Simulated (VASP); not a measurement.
# Workfunction calculation, with input and output: NiSi2

System: NiSi2 (slab, 6 atoms in the cell).
Method: Kohn-Sham DFT of a periodic cell, LDA, VASP PAW LDA potentials, recommended (VASP 6.6.1).

The run did not end well.

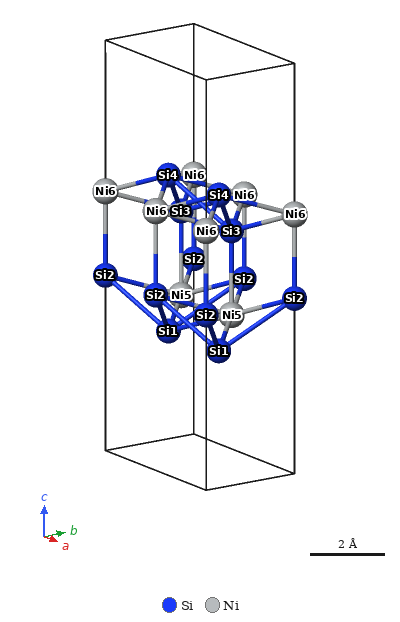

Fig. 1: The structure (ball-and-stick view of the 2 × 1 repeat of the cell, with the vacuum cut short, seen slightly off an axis; atoms are numbered from 1 in the order of the input).

## INCAR
```
SYSTEM = Si2Ni
ALGO = Fast
DIPOL = 0.5 0.5 0.500
EDIFF = 1E-6
ENCUT = 520
GGA = CA
IDIPOL = 3
ISIF = 2
ISMEAR = 1
KPAR = 2
LASPH = .True.
LCHARG = .True.
LDIPOL = .True.
LELF = .True.
LREAL = .False.
LVACPOTAV = .True.
LVHAR = .True.
LWAVE = .False.
NELM = 100
PREC = Accurate
SIGMA = 0.1
```

## KPOINTS
```
k-points
0
Gamma
  10 10 1
  0 0 0
```

## POSCAR
```
Si2Ni                                   
1.0
    3.8205120900      0.0000000000      0.0000000000
   -1.9102560000      3.3086605700      0.0000000000
    0.0000000000      0.0000000000     30.4236235800
  Si              Ni            
     4     2
Direct
     0.6666669999999968    0.3333330000000032    0.4295037027312362
     0.0000000000000000    0.0000000000000000    0.4729438733095869
     0.3333340000000007    0.6666659999999993    0.5270593966904137
     0.6666669999999968    0.3333330000000032    0.5704962972687638
     0.3333340000000007    0.6666659999999993    0.4510589929745134
     1.0000000000000000    0.0000000000000000    0.5489377470254873
```

Launched with:
```bash
cat potpaw_LDA.64/Si/POTCAR potpaw_LDA.64/Ni/POTCAR > POTCAR
mpirun -np 2 vasp_std > vasp.out
```

## OSZICAR
```
N       E                     dE             d eps       ncg     rms          rms(c)
DAV:   1     0.228882712415E+03    0.22888E+03   -0.12988E+04   616   0.125E+03
DAV:   2    -0.225437090547E+02   -0.25143E+03   -0.24727E+03   776   0.296E+02
DAV:   3    -0.412207467063E+02   -0.18677E+02   -0.18546E+02   706   0.107E+02
DAV:   4    -0.419210660584E+02   -0.70032E+00   -0.69899E+00  1022   0.204E+01
DAV:   5    -0.419298438770E+02   -0.87778E-02   -0.87767E-02   948   0.180E+00    0.221E+01
RMM:   6    -0.487283430593E+02   -0.67985E+01   -0.13105E+02   714   0.134E+02    0.369E+01
RMM:   7    -0.397897441068E+02    0.89386E+01   -0.27610E+01   626   0.681E+01    0.102E+01
RMM:   8    -0.378139538089E+02    0.19758E+01   -0.11152E+01   622   0.378E+01    0.500E+00
RMM:   9    -0.376952728628E+02    0.11868E+00   -0.14916E+00   679   0.104E+01    0.172E+00
RMM:  10    -0.376858572879E+02    0.94156E-02   -0.23704E-01   730   0.284E+00    0.112E+00
RMM:  11    -0.376911737126E+02   -0.53164E-02   -0.36539E-02   733   0.128E+00    0.639E-01
RMM:  12    -0.376888828451E+02    0.22909E-02   -0.29743E-02   694   0.168E+00    0.437E-01
RMM:  13    -0.376892709090E+02   -0.38806E-03   -0.95427E-03   721   0.122E+00    0.192E-01
RMM:  14    -0.376899368605E+02   -0.66595E-03   -0.43869E-03   723   0.617E-01    0.993E-02
RMM:  15    -0.376905221924E+02   -0.58533E-03   -0.18814E-03   758   0.382E-01    0.595E-02
RMM:  16    -0.376910300289E+02   -0.50784E-03   -0.10281E-03   799   0.230E-01    0.776E-02
RMM:  17    -0.376912047538E+02   -0.17472E-03   -0.27134E-04   723   0.158E-01    0.262E-02
RMM:  18    -0.376913080462E+02   -0.10329E-03   -0.12317E-04   755   0.557E-02    0.105E-02
RMM:  19    -0.376913615614E+02   -0.53515E-04   -0.21527E-05   750   0.270E-02    0.492E-03
RMM:  20    -0.376914279519E+02   -0.66391E-04   -0.17148E-05   703   0.309E-02    0.136E-02
RMM:  21    -0.376914381692E+02   -0.10217E-04   -0.39400E-06   558   0.244E-02    0.689E-03
RMM:  22    -0.376914562439E+02   -0.18075E-04   -0.12652E-06   450   0.642E-03    0.471E-03
RMM:  23    -0.376914651307E+02   -0.88869E-05   -0.21046E-06   446   0.138E-02    0.165E-03
RMM:  24    -0.376914719205E+02   -0.67898E-05   -0.66345E-07   412   0.898E-03    0.110E-03
RMM:  25    -0.376914748108E+02   -0.28903E-05   -0.42466E-07   397   0.645E-03    0.154E-03
RMM:  26    -0.376914756963E+02   -0.88557E-06   -0.17294E-07   376   0.527E-03
   1 F= -.37691476E+02 E0= -.37690858E+02  d E =-.185284E-02
```

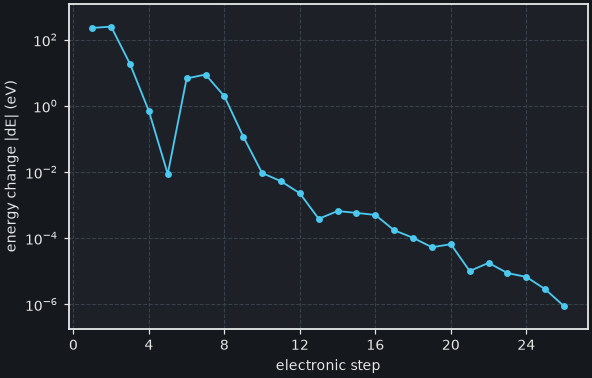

Fig. 2: Convergence of the self-consistent field: energy change |dE| against the electronic step. It takes 26 electronic steps. The density is held fixed in the first few steps, and dE rises again when its update begins.

## Parts of OUTCAR
```
SYSTEM = Si2Ni
   EDIFF = 1E-6
   ENCUT = 520
   GGA = CA
   ISIF = 2
   ISMEAR = 1
   LASPH = .True.
   LREAL = .False.
   NELM = 100
   PREC = Accurate

 ion  position               nearest neighbor table
   1  0.667  0.333  0.430-   5 2.30   5 2.30   5 2.30   2 2.57   2 2.57   2 2.57
   2  0.000  0.000  0.473-   5 2.30   5 2.30   5 2.30   6 2.31   1 2.57   1 2.57   1 2.57   3 2.75
                             3 2.75   3 2.75
   3  0.333  0.667  0.527-   6 2.30   6 2.30   6 2.30   5 2.31   4 2.57   4 2.57   4 2.57   2 2.75
                             2 2.75   2 2.75
   4  0.667  0.333  0.570-   6 2.30   6 2.30   6 2.30   3 2.57   3 2.57   3 2.57
   5  0.333  0.667  0.451-   1 2.30   1 2.30   1 2.30   2 2.30   2 2.30   2 2.30   3 2.31
   6  0.000  0.000  0.549-   4 2.30   4 2.30   4 2.30   3 2.30   3 2.30   3 2.30   2 2.31

  LATTYP: Found a hexagonal cell.
 ALAT       =     3.8205120900
 C/A-ratio  =     7.9632318557

  Lattice vectors:

 A1 = (   3.8205120900,   0.0000000000,   0.0000000000)
 A2 = (  -1.9102560000,   3.3086605700,   0.0000000000)
 A3 = (   0.0000000000,   0.0000000000,  30.4236235800)

Analysis of symmetry for initial positions (statically):
=====================================================================
 Subroutine PRICEL returns:
 Original cell was already a primitive cell.

 Routine SETGRP: Setting up the symmetry group for a
 hexagonal supercell.

 Subroutine GETGRP returns: Found 12 space group operations
 (whereof  6 operations were pure point group operations)
 out of a pool of 24 trial point group operations.

The static configuration has the point symmetry C_3v.
 The point group associated with its full space group is D_3d.

Analysis of symmetry for dynamics (positions and initial velocities):
=====================================================================
 Subroutine PRICEL returns:
 Original cell was already a primitive cell.

 Routine SETGRP: Setting up the symmetry group for a
 hexagonal supercell.

 Subroutine GETGRP returns: Found 12 space group operations
 (whereof  6 operations were pure point group operations)
 out of a pool of 24 trial point group operations.

The dynamic configuration has the point symmetry C_3v.
 The point group associated with its full space group is D_3d.

 Subroutine INISYM returns: Found 12 space group operations
 (whereof  6 operations are pure point group operations),
 and found     1 'primitive' translations

----------------------------------------------------------------------------------------

                                     Primitive cell

  volume of cell :     384.5783

  direct lattice vectors                    reciprocal lattice vectors
     3.820512090  0.000000000  0.000000000     0.261745016  0.151118550  0.000000000
    -1.910256000  3.308660570  0.000000000     0.000000000  0.302237107  0.000000000
     0.000000000  0.000000000 30.423623580     0.000000000  0.000000000  0.032869194

  length of vectors
     3.820512090  3.820512106 30.423623580     0.302237109  0.302237107  0.032869194

  position of ions in fractional coordinates (direct lattice)
     0.666667000  0.333333000  0.429503703
     0.000000000  0.000000000  0.472943873
     0.333334000  0.666666000  0.527059397
     0.666667000  0.333333000  0.570496297
     0.333334000  0.666666000  0.451058993
     0.000000000  0.000000000  0.548937747

  ion indices of the primitive-cell ions
   primitive index   ion index
                 1           1
                 2           2
                 3           3
                 4           4
                 5           5
                 6           6

----------------------------------------------------------------------------------------

 KPOINTS: k-points

Automatic generation of k-mesh.
 Grid dimensions read from file:
 generate k-points for:   10   10    1

 Generating k-lattice:

  Cartesian coordinates                     Fractional coordinates (reciprocal lattice)
     0.026174502  0.015111855  0.000000000     0.100000000 -0.000000000  0.000000000
     0.000000000  0.030223711  0.000000000     0.000000000  0.100000000  0.000000000
     0.000000000  0.000000000  0.032869194     0.000000000  0.000000000  1.000000000

  Length of vectors
     0.030223711  0.030223711  0.032869194

  Shift w.r.t. Gamma in fractional coordinates (k-lattice)
     0.000000000  0.000000000  0.000000000

 Subroutine IBZKPT returns following result:
 ===========================================

 Found     14 irreducible k-points:

 Following reciprocal coordinates:
            Coordinates               Weight
  0.000000  0.000000  0.000000      1.000000
  0.100000  0.000000  0.000000      6.000000
  0.200000  0.000000  0.000000      6.000000
  0.300000  0.000000  0.000000      6.000000
  0.400000 -0.000000  0.000000      6.000000
  0.500000 -0.000000  0.000000      3.000000
  0.100000  0.100000  0.000000      6.000000
  0.200000  0.100000  0.000000     12.000000
  0.300000  0.100000  0.000000     12.000000
  0.400000  0.100000  0.000000     12.000000
  0.200000  0.200000  0.000000      6.000000
  0.300000  0.200000  0.000000     12.000000
  0.400000  0.200000  0.000000      6.000000
  0.300000  0.300000  0.000000      6.000000
   k-points           NKPTS =     14   k-points in BZ     NKDIM =     14   number of bands    NBANDS=     22
   number of dos      NEDOS =    301   number of ions     NIONS =      6
   total plane-waves  NPLWV = 188160
   dimension x,y,z NGX =    28 NGY =   28 NGZ =  240
   dimension x,y,z NGXF=    56 NGYF=   56 NGZF=  480
   ions per type =               4   2
   NGX,Y,Z   is equivalent  to a cutoff of  12.18, 12.18, 13.11 a.u.
   NGXF,Y,Z  is equivalent  to a cutoff of  24.37, 24.37, 26.23 a.u.
 SYSTEM =  Si2Ni
   PREC   = accura    normal or accurate (medium, high low for compatibility)
   ISTART =      0    job   : 0-new  1-cont  2-samecut
   ICHARG =      2    charge: 1-file 2-atom 10-const
   ISPIN  =      1    spin polarized calculation?
   LNONCOLLINEAR =      F non collinear calculations
   LSORBIT =      F    spin-orbit coupling
   LASPH  =      T    aspherical Exc in radial PAW
   ENCUT  =  520.0 eV  38.22 Ry    6.18 a.u.   7.10  7.10 56.57*2*pi/ulx,y,z
   NELM   =    100;   NELMIN=  2; NELMDL= -5     # of ELM steps
   EDIFF  = 0.1E-05   stopping-criterion for ELM
   LREAL  =      F    real-space projection
   EDIFFG = 0.1E-04   stopping-criterion for IOM
   NSW    =      0    number of steps for IOM
   IBRION =     -1    ionic relax: 0-MD 1-quasi-New 2-CG
   NFREE  =      0    steps in history (QN), initial steepest desc. (CG)
   ISIF   =      2    stress and relaxation
   ISYM   =      2    0-nonsym 1-usesym 2-fastsym
   POTIM  = 0.5000    time-step for ionic-motion
   TEBEG  =    0.0;   TEEND  =   0.0 temperature during run
   PSTRESS=    0.0 pullay stress
   NELECT =      36.0000    total number of electrons
   NUPDOWN=      -1.0000    fix difference up-down
   EMIN   =  10.00;   EMAX   =-10.00  energy-range for DOS
   EFERMI =   0.00;   METHOD = LEGACY
   ISMEAR =     1;   SIGMA  =   0.10  broadening in eV -4-tet -1-fermi 0-gaus
   EFERMI_NEDOS =   21; number of points for ismear=-14 and -15
   IALGO  =     68    algorithm
   IMIX   =      4    mixing-type and parameters
     AMIX     =   0.40;   BMIX     =  1.00
     AMIX_MAG =   1.60;   BMIX_MAG =  1.00
  volume/ion in A,a.u.               =      64.10       432.54
  Fermi-wavevector in a.u.,A,eV,Ry     =   0.743328  1.404687  7.517725  0.552537
  Thomas-Fermi vector in A             =   1.838418
   LORBIT       =      0    0 simple, 1 ext, 2 COOP (PROOUT), +10 PAW based schemes
   GGA     = CA    functional components
   LHFCALC =     F    Hartree Fock is set to
   AEXX    =    0.0000 exact exchange contribution
   IVDW    =     0    specifies the selected vdW correction
   LEPSILON=     F    determine dielectric tensor
   LRPA    =     F    only Hartree local field effects (RPA)
 non-spin polarized calculation
 RMM-DIIS sequential band-by-band and
 Methfessel and Paxton  Order N= 1 SIGMA  =   0.10
  energy-cutoff  :      520.00
  volume of cell :      384.58
 maximum number of plane-waves:     10405
   NGX = 15   NGY = 15   NGZ =113

 dipolmoment           0.000000      0.000000      0.000004 electrons x Angstroem

 number of electron      35.9999997 magnetization

 dipolmoment           0.000000      0.000000     -0.000034 electrons x Angstroem

 Free energy of the ion-electron system (eV)
  ---------------------------------------------------
  ext. energy  EPLUGINS =         0.00000000
  ---------------------------------------------------
  free energy    TOTEN  =       -37.69147570 eV

  energy without entropy =      -37.68962285  energy(sigma->0) =      -37.69085808

 E-fermi :  -1.6434     XC(G=0):  -3.0036     alpha+bet : -3.4407

 val. band max:       -1.6475153830   @ k =   0.5000  -0.0000   0.0000
 cond. band min:      -1.5927649443   @ k =   0.4000   0.1000   0.0000
 fundamental gap:      0.0547504387
 Fermi energy:        -1.6433688877

 k-point     1 :       0.0000    0.0000    0.0000
  band No.  band energies     occupation
      1     -14.8769      2.00000
      2     -12.9982      2.00000
      3      -9.0975      2.00000
      4      -6.6877      2.00000
      5      -6.6877      2.00000
      6      -6.5166      2.00000
      7      -6.5166      2.00000
      8      -5.8535      2.00000
      9      -5.2619      2.00000
     10      -4.9204      2.00000
     11      -4.9204      2.00000
     12      -4.6932      2.00000
     13      -4.6932      2.00000
     14      -3.6668      2.00000
     15      -1.7831      2.06372
     16      -1.7831      2.06374
     17      -0.3762     -0.00000
     18      -0.3721     -0.00000
     19      -0.2545     -0.00000
     20      -0.2543     -0.00000
     21       0.0708     -0.00000
     22       0.7600      0.00000

 k-point     2 :       0.1000    0.0000    0.0000
  band No.  band energies     occupation
      1     -14.7453      2.00000
      2     -12.8680      2.00000
      3      -9.0433      2.00000
      4      -7.0375      2.00000
      5      -6.6705      2.00000
      6      -6.6465      2.00000
      7      -6.4307      2.00000
      8      -5.6976      2.00000
      9      -5.2664      2.00000
     10      -4.9717      2.00000
     11      -4.9554      2.00000
     12      -4.6754      2.00000
     13      -4.6352      2.00000
     14      -3.7139      2.00000
     15      -2.7015      2.00000
     16      -2.2606      2.00000
     17      -1.2440     -0.00000
     18      -0.7362     -0.00000
     19      -0.7179     -0.00000
     20      -0.3688     -0.00000
     21       0.1908     -0.00000
     22       0.6191      0.00000

 k-point     3 :       0.2000    0.0000    0.0000
  band No.  band energies     occupation
      1     -14.3539      2.00000
      2     -12.4832      2.00000
      3      -8.9505      2.00000
      4      -7.7793      2.00000
      5      -7.0004      2.00000
      6      -6.5982      2.00000
      7      -6.2046      2.00000
      8      -5.6884      2.00000
      9      -5.2989      2.00000
     10      -5.0729      2.00000
     11      -4.8802      2.00000
     12      -4.6534      2.00000
     13      -4.5986      2.00000
     14      -4.0572      2.00000
     15      -3.3766      2.00000
     16      -3.0277      2.00000
     17      -2.8456      2.00000
     18      -1.7676      2.07082
     19      -1.1115     -0.00000
     20      -0.4859     -0.00000
     21       0.4315      0.00000
     22       1.5696      0.00000

 k-point     4 :       0.3000    0.0000    0.0000
  band No.  band energies     occupation
      1     -13.7131      2.00000
      2     -11.8673      2.00000
      3      -9.3267      2.00000
      4      -8.4279      2.00000
      5      -7.4145      2.00000
      6      -6.4774      2.00000
      7      -6.0952      2.00000
      8      -5.8719      2.00000
      9      -5.2087      2.00000
     10      -5.1509      2.00000
     11      -4.9763      2.00000
     12      -4.7028      2.00000
     13      -4.6424      2.00000
     14      -4.2509      2.00000
     15      -4.0738      2.00000
     16      -3.7265      2.00000
     17      -3.1965      2.00000
     18      -2.7139      2.00000
     19      -1.4195     -0.00687
     20      -0.7863     -0.00000
     21       0.2749     -0.00000
     22       1.2510      0.00000

 k-point     5 :       0.4000   -0.0000    0.0000
  band No.  band energies     occupation
      1     -12.8475      2.00000
      2     -11.1392      2.00000
      3     -10.3678      2.00000
      4      -8.9733      2.00000
      5      -7.5670      2.00000
      6      -6.4305      2.00000
      7      -6.3592      2.00000
      8      -5.4811      2.00000
      9      -5.3231      2.00000
     10      -5.1525      2.00000
     11      -5.0582      2.00000
     12      -4.9966      2.00000
     13      -4.7196      2.00000
     14      -4.6274      2.00000
     15      -4.2795      2.00000
     16      -3.8254      2.00000
     17      -3.4688      2.00000
     18      -3.0533      2.00000
     19      -1.6675      1.39478
     20      -1.0665     -0.00000
     21       0.0908     -0.00000
     22       0.8306      0.00000

 [... the levels of 8 k-points are left out ...]

 k-point    14 :       0.3000    0.3000    0.0000
  band No.  band energies     occupation
      1     -11.5849      2.00000
      2     -10.7251      2.00000
      3     -10.3207      2.00000
      4      -9.8589      2.00000
      5      -7.9422      2.00000
      6      -7.4025      2.00000
      7      -6.7608      2.00000
      8      -6.0290      2.00000
      9      -5.7948      2.00000
     10      -5.1016      2.00000
     11      -5.0870      2.00000
     12      -4.9550      2.00000
     13      -4.7487      2.00000
     14      -4.7064      2.00000
     15      -4.4574      2.00000
     16      -4.4181      2.00000
     17      -2.8995      2.00000
     18      -2.3371      2.00000
     19      -2.0233      2.00000
     20      -1.4357     -0.01240
     21       1.2202      0.00000
     22       1.9080      0.00000

------------------------ aborting loop because EDIFF is reached ----------------------------------------

  FORCE on cell =-STRESS in cart. coord.  units (eV):
  Direction    XX          YY          ZZ          XY          YZ          ZX
  --------------------------------------------------------------------------------------
  -------------------------------------------------------------------------------------
  Total       -3.1305580     -3.1305581      0.0826630     -0.0000000      0.0000000     -0.0000000
  in kB      -13.0421023    -13.0421027      0.3443795     -0.0000002      0.0000000     -0.0000000
  external PRESSURE =      -8.5799418 kB  Pullay stress =       0.0000000 kB

 VOLUME and BASIS-vectors are now :
 -----------------------------------------------------------------------------
  energy-cutoff  :      520.00
  volume of cell :      384.58
      direct lattice vectors                 reciprocal lattice vectors
     3.820512090  0.000000000  0.000000000     0.261745016  0.151118550  0.000000000
    -1.910256000  3.308660570  0.000000000     0.000000000  0.302237107  0.000000000
     0.000000000  0.000000000 30.423623580     0.000000000  0.000000000  0.032869194

 POSITION                                       TOTAL-FORCE (eV/Angst)
 -----------------------------------------------------------------------------------
      1.91026      1.10289     13.06706        -0.000000      0.000000     -0.017342
      0.00000      0.00000     14.38867        -0.000000      0.000000      0.018187
      0.00000      2.20577     16.03506        -0.000000      0.000000     -0.018187
      1.91026      1.10289     17.35656        -0.000000     -0.000000      0.017342
      0.00000      2.20577     13.72285         0.000000     -0.000000     -0.017602
      0.00000      0.00000     16.70068        -0.000000      0.000000      0.017602
 -----------------------------------------------------------------------------------
    total drift:                               -0.000147      0.000085      0.009869

  FREE ENERGIE OF THE ION-ELECTRON SYSTEM (eV)
  ---------------------------------------------------
  free  energy   TOTEN  =       -37.6914756963 eV

  energy  without entropy=      -37.6896228517  energy(sigma->0) =      -37.69085808

 vacuum level on the upper side and lower side of the slab         3.037         3.038
```

## Outcome

- outcome: ended with an error
- hardware: 2 threads of Intel Xeon (Emerald Rapids), 360 GiB of memory available, shared host
- wall time: 1.8 min (CPU time 3.6 min)

The run ended with an error. Further notes kept with the run: ELF: KPAR>1 not implemented, sorry. ---->  I REFUSE TO CONTINUE WITH THIS SICK JOB ... BYE!!! <----.
